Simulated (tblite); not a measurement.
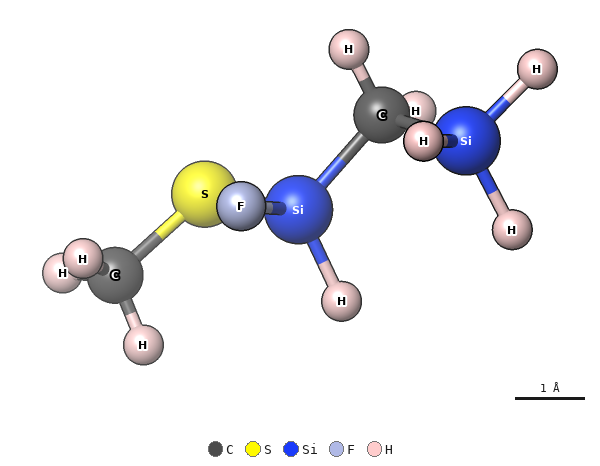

*The structure as given in the input (ball-and-stick view, seen at a tilt).*

Bond lengths as drawn: C–H 1.09 to 1.10 Å, C–S 1.81 Å, C–Si 1.84 to 1.85 Å, F–Si 1.60 Å, H–Si 1.48 to 1.49 Å and S–Si 2.13 Å.

**Run report: C$_{2}$H$_{9}$FSSi$_{2}$, geometry relaxation**

C$_{2}$H$_{9}$FSSi$_{2}$, computed with GFN2-xTB geometry optimisation, gas phase (tblite 0.8.0).

It belongs to a series of runs on one base structure; here: constitutional isomer.

### Input file
```
{"job": {"kind": "relax", "xc": "GFN2-xTB", "basis": "xTB"}, "charge": 0, "multiplicity": 1}
C      3.223900     0.096500    -0.464400
S      1.837300    -0.982300    -0.031600
Si     0.149800     0.316300    -0.163400
F      0.493000     1.658800     0.642700
C     -1.309600    -0.516400     0.592900
Si    -2.741800     0.603300     0.276200
H      3.091000     0.494000    -1.480900
H      3.299500     0.937400     0.244800
H      4.153400    -0.472800    -0.426200
H     -0.045100     0.651400    -1.597000
H     -1.166600    -0.681700     1.656100
H     -1.488800    -1.496900     0.130400
H     -2.577300     1.921200     0.953800
H     -3.966600    -0.017500     0.818300
H     -2.956600     0.820300    -1.173400
```

The first line tells a small driver script what to run in tblite; the rest is the geometry in Å.

Hardware: 1 CPU thread, shared host.

Launched with:
```bash
OMP_NUM_THREADS=1 python <driver script> task.json out
```

### The program's output
```
step      E/eV     max force
  0    -554.46486    1.890
  1    -554.54396    0.721
  2    -554.56655    0.333
  3    -554.57758    0.303
  4    -554.59138    0.311
  5    -554.60106    0.270
  6    -554.60701    0.176
  7    -554.61058    0.159
  8    -554.61398    0.147
  9    -554.61786    0.164
 10    -554.62123    0.141
 11    -554.62351    0.138
 12    -554.62520    0.104
 13    -554.62685    0.106
 14    -554.62860    0.100
 15    -554.63016    0.103
 16    -554.63135    0.090
 17    -554.63225    0.076
 18    -554.63305    0.082
 19    -554.63391    0.077
 20    -554.63493    0.098
 21    -554.63584    0.078
 22    -554.63638    0.041
 23    -554.63664    0.037
 24    -554.63682    0.036
 25    -554.63705    0.045
 26    -554.63730    0.043
 27    -554.63752    0.037
 28    -554.63768    0.032
 29    -554.63780    0.029
 30    -554.63793    0.037
 31    -554.63805    0.031
 32    -554.63814    0.026
 33    -554.63821    0.025
 34    -554.63827    0.032
 35    -554.63835    0.041
 36    -554.63844    0.037
 37    -554.63853    0.020
 38    -554.63859    0.021
 39    -554.63866    0.024
 40    -554.63873    0.035
 41    -554.63884    0.037
 42    -554.63898    0.037
 43    -554.63914    0.039
 44    -554.63933    0.042
 45    -554.63958    0.065
 46    -554.63988    0.069
 47    -554.64015    0.046
 48    -554.64031    0.029
 49    -554.64039    0.016
 50    -554.64044    0.016
 51    -554.64047    0.015
 52    -554.64050    0.015
 53    -554.64053    0.012
 54    -554.64056    0.019
 55    -554.64061    0.020
 56    -554.64066    0.016
 57    -554.64069    0.014
 58    -554.64071    0.010
```

### Trajectory as extended XYZ (Å, eV, eV/Å), 7 of the 59 frames kept, from step=0 to step=58
```
15
Properties=species:S:1:pos:R:3:forces:R:3 step=0 energy=-554.46486
C     3.2239    0.0965   -0.4644    0.3030   0.7930  -0.1740
S     1.8373   -0.9823   -0.0316    0.1860  -0.2650   0.1210
Si    0.1498    0.3163   -0.1634    0.7690  -0.1140  -1.0270
F     0.4930    1.6588    0.6427    0.0350   0.2590  -0.0070
C    -1.3096   -0.5164    0.5929    0.1270  -0.9450   0.1110
Si   -2.7418    0.6033    0.2762   -1.5890   1.0230   0.0340
H     3.0910    0.4940   -1.4809   -0.0070  -0.1740   0.3580
H     3.2995    0.9374    0.2448   -0.1450  -0.3980  -0.2690
H     4.1534   -0.4728   -0.4262   -0.2870  -0.0700   0.0350
H    -0.0451    0.6514   -1.5970    0.1500   0.1100   0.5720
H    -1.1666   -0.6817    1.6561    0.0050  -0.0650   0.0850
H    -1.4888   -1.4969    0.1304    0.1370   0.2700   0.1870
H    -2.5773    1.9212    0.9538    0.0280  -0.4350  -0.2650
H    -3.9666   -0.0175    0.8183    0.1540   0.0560  -0.0620
H    -2.9566    0.8203   -1.1734    0.1350  -0.0450   0.3010
15
Properties=species:S:1:pos:R:3:forces:R:3 step=10 energy=-554.62123
C     3.2363    0.1134   -0.4693   -0.0160  -0.0180   0.0090
S     1.8890   -1.0283   -0.0088    0.1020   0.0270  -0.0210
Si    0.1973    0.2634   -0.1946    0.0600   0.0460  -0.0050
F     0.5229    1.6478    0.5728    0.0700   0.0240   0.0550
C    -1.3215   -0.5097    0.5798   -0.0750   0.0570  -0.0130
Si   -2.8292    0.6112    0.3029   -0.0800   0.0770  -0.0350
H     3.0821    0.4932   -1.4741   -0.0450  -0.0450  -0.0050
H     3.2780    0.9346    0.2382   -0.0250  -0.0140   0.0290
H     4.1543   -0.4642   -0.4281   -0.0220   0.0210   0.0090
H     0.0394    0.7210   -1.5596    0.0670  -0.0030  -0.1240
H    -1.1684   -0.6671    1.6451    0.0210  -0.0330   0.0370
H    -1.4963   -1.4856    0.1376   -0.0260  -0.0820   0.0090
H    -2.5891    1.9078    0.9386   -0.0550  -0.0640   0.0190
H    -4.0349   -0.0292    0.8408    0.0800   0.0370  -0.0160
H    -2.9644    0.8234   -1.1432   -0.0580  -0.0330   0.0530
15
Properties=species:S:1:pos:R:3:forces:R:3 step=19 energy=-554.63391
C     3.2322    0.1137   -0.4655   -0.0340  -0.0250   0.0090
S     1.8995   -1.0406   -0.0013    0.0680  -0.0360   0.0080
Si    0.2166    0.2625   -0.2097   -0.0150  -0.0160   0.0450
F     0.5768    1.6315    0.5731   -0.0020   0.0090   0.0240
C    -1.3213   -0.4937    0.5621   -0.0720   0.0160   0.0110
Si   -2.8475    0.6158    0.3040   -0.0060   0.0000  -0.0070
H     3.0598    0.4781   -1.4732    0.0120   0.0110   0.0130
H     3.2587    0.9357    0.2425   -0.0100   0.0020  -0.0210
H     4.1616   -0.4448   -0.4253   -0.0270  -0.0020   0.0090
H     0.1257    0.7229   -1.5826   -0.0080  -0.0060  -0.0520
H    -1.1631   -0.6549    1.6287    0.0310   0.0530   0.0020
H    -1.5104   -1.4802    0.1432    0.0310   0.0180  -0.0680
H    -2.6304    1.9020    0.9645   -0.0100  -0.0170  -0.0190
H    -4.0421   -0.0293    0.8568    0.0560  -0.0140   0.0010
H    -3.0203    0.8130   -1.1391   -0.0130   0.0070   0.0450
15
Properties=species:S:1:pos:R:3:forces:R:3 step=29 energy=-554.63780
C     3.2250    0.1093   -0.4618   -0.0040  -0.0050   0.0050
S     1.9051   -1.0533    0.0066   -0.0020  -0.0250   0.0080
Si    0.2305    0.2612   -0.2125   -0.0280   0.0040   0.0050
F     0.5930    1.6227    0.5825    0.0040   0.0140  -0.0120
C    -1.3191   -0.4771    0.5481   -0.0180  -0.0020   0.0040
Si   -2.8554    0.6183    0.3065    0.0060  -0.0010  -0.0020
H     3.0516    0.4691   -1.4711    0.0160   0.0000   0.0050
H     3.2402    0.9357    0.2411    0.0100   0.0060  -0.0110
H     4.1588   -0.4402   -0.4163    0.0000   0.0030   0.0050
H     0.1546    0.7075   -1.5929   -0.0010   0.0140  -0.0050
H    -1.1571   -0.6312    1.6157    0.0050  -0.0220  -0.0170
H    -1.5026   -1.4610    0.1194    0.0080   0.0090   0.0130
H    -2.6507    1.9059    0.9646   -0.0030   0.0070   0.0040
H    -4.0230   -0.0567    0.8771    0.0170  -0.0080   0.0080
H    -3.0556    0.8216   -1.1291   -0.0110   0.0040  -0.0100
15
Properties=species:S:1:pos:R:3:forces:R:3 step=39 energy=-554.63866
C     3.2252    0.1050   -0.4574    0.0050   0.0020   0.0000
S     1.9012   -1.0521    0.0105   -0.0120  -0.0190   0.0080
Si    0.2299    0.2661   -0.2156   -0.0070   0.0130  -0.0100
F     0.5965    1.6325    0.5695   -0.0030   0.0060   0.0060
C    -1.3186   -0.4750    0.5437    0.0030   0.0060  -0.0090
Si   -2.8558    0.6202    0.3073   -0.0020  -0.0080   0.0120
H     3.0593    0.4581   -1.4701    0.0120  -0.0020  -0.0070
H     3.2380    0.9374    0.2381    0.0070   0.0060   0.0020
H     4.1577   -0.4454   -0.4020    0.0070   0.0000   0.0050
H     0.1567    0.7160   -1.5952   -0.0050  -0.0030  -0.0070
H    -1.1549   -0.6392    1.6095   -0.0020   0.0010  -0.0150
H    -1.5015   -1.4565    0.1095    0.0030   0.0090   0.0010
H    -2.6585    1.9105    0.9639    0.0030  -0.0080   0.0010
H    -4.0049   -0.0729    0.8926   -0.0110   0.0070   0.0020
H    -3.0747    0.8271   -1.1261    0.0030  -0.0100   0.0110
15
Properties=species:S:1:pos:R:3:forces:R:3 step=48 energy=-554.64031
C     3.2352    0.0921   -0.4434    0.0110   0.0080  -0.0030
S     1.8841   -1.0358    0.0204    0.0070   0.0050  -0.0110
Si    0.2273    0.2955   -0.2381   -0.0280  -0.0060   0.0000
F     0.5939    1.6654    0.5416   -0.0140  -0.0090  -0.0060
C    -1.3143   -0.4650    0.5191   -0.0070   0.0060   0.0030
Si   -2.8692    0.6138    0.3280    0.0100  -0.0100   0.0000
H     3.1044    0.4175   -1.4706    0.0010  -0.0100  -0.0030
H     3.2415    0.9455    0.2266   -0.0030  -0.0050   0.0050
H     4.1582   -0.4686   -0.3453    0.0050   0.0040   0.0050
H     0.1530    0.7360   -1.6213    0.0090  -0.0060   0.0160
H    -1.1387   -0.6532    1.5792    0.0050  -0.0020  -0.0150
H    -1.4928   -1.4386    0.0641    0.0050   0.0190   0.0110
H    -2.6679    1.9064    0.9799   -0.0010  -0.0150  -0.0060
H    -3.9998   -0.0888    0.9396    0.0070   0.0120  -0.0020
H    -3.1192    0.8096   -1.1015   -0.0080   0.0090   0.0050
15
Properties=species:S:1:pos:R:3:forces:R:3 step=58 energy=-554.64071
C     3.2408    0.0900   -0.4405    0.0070   0.0030  -0.0010
S     1.8828   -1.0324    0.0161   -0.0060   0.0040   0.0030
Si    0.2251    0.2992   -0.2445   -0.0040  -0.0040  -0.0030
F     0.5809    1.6721    0.5346    0.0020  -0.0080  -0.0010
C    -1.3140   -0.4636    0.5138   -0.0070   0.0000  -0.0070
Si   -2.8720    0.6114    0.3319   -0.0020   0.0070   0.0030
H     3.1226    0.4045   -1.4723    0.0020   0.0040  -0.0020
H     3.2407    0.9481    0.2232   -0.0080   0.0050  -0.0020
H     4.1620   -0.4706   -0.3260    0.0060  -0.0030   0.0040
H     0.1562    0.7379   -1.6277    0.0010  -0.0030   0.0020
H    -1.1324   -0.6576    1.5717   -0.0060   0.0020  -0.0050
H    -1.4926   -1.4345    0.0548    0.0000  -0.0080   0.0030
H    -2.6678    1.9027    0.9835    0.0040   0.0030   0.0010
H    -3.9987   -0.0882    0.9537    0.0070   0.0000  -0.0030
H    -3.1379    0.8127   -1.0943    0.0030  -0.0020   0.0090
```

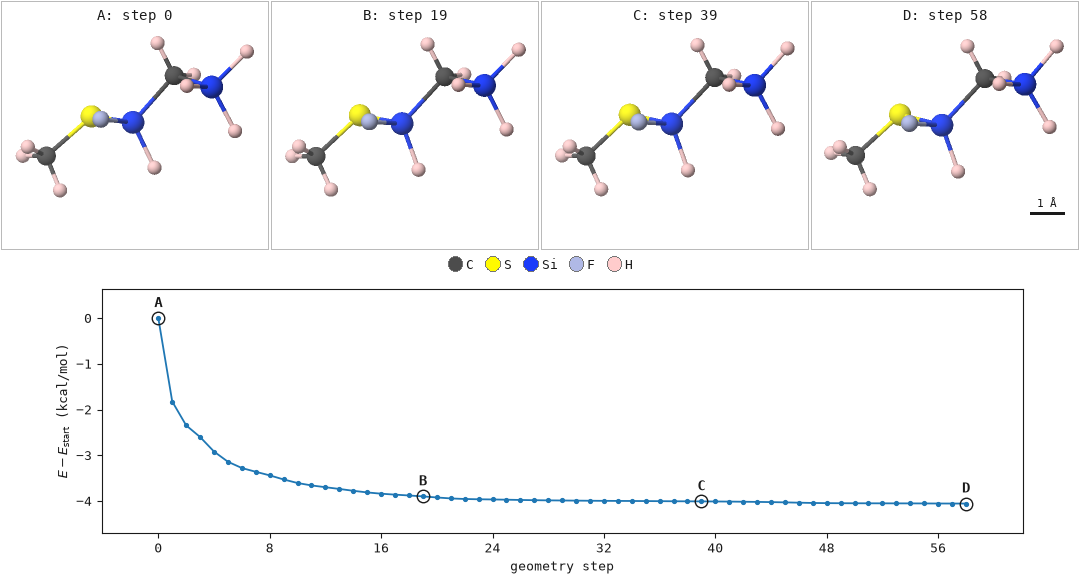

*Frames of the relaxation (ball-and-stick view, seen at a tilt) above the curves, on which the letters mark them (steps are counted from 0).*

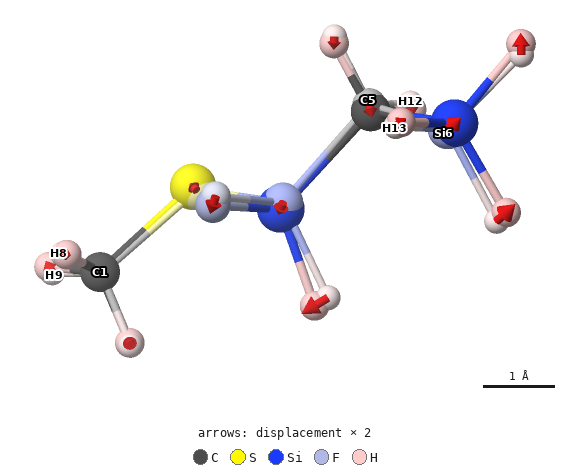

*Start (faint) and end (solid) with the displacements as red arrows, magnified 2 times (ball-and-stick view, seen at a tilt). The two geometries are laid on each other by the best rigid fit.*

The largest move after the best rigid fit is that of H10, 0.22 Å. Largest moves by element: H 0.22 Å, Si 0.14 Å, F 0.14 Å, C 0.09 Å, S 0.08 Å. Among the contacts that change: C5–Si6 1.845 → 1.902 Å, Si3–C5 1.843 → 1.878 Å, Si3–H10 1.485 → 1.453 Å, Si6–H13 1.491 → 1.461 Å. Among the angles that change: Si3–C5–Si6 105.7° → 113.8°, F4–Si3–H10 108.9° → 102.3°, C5–Si3–H10 113.2° → 117.9°. Over 58 geometry steps the energy falls by 4.06 kcal/mol. Largest force component: 1.6 eV/Å at the start, 0.009 eV/Å at the end. (Atoms are counted from 1 in the order of the input.)

### Results in brief

```tsv
quantity	value
outcome	converged
total energy	−554.6407 eV
wall time	0.64 s
peak memory	0.18 GiB
```

Hardware: one thread of Arm Neoverse N1. The machine was shared with other jobs.
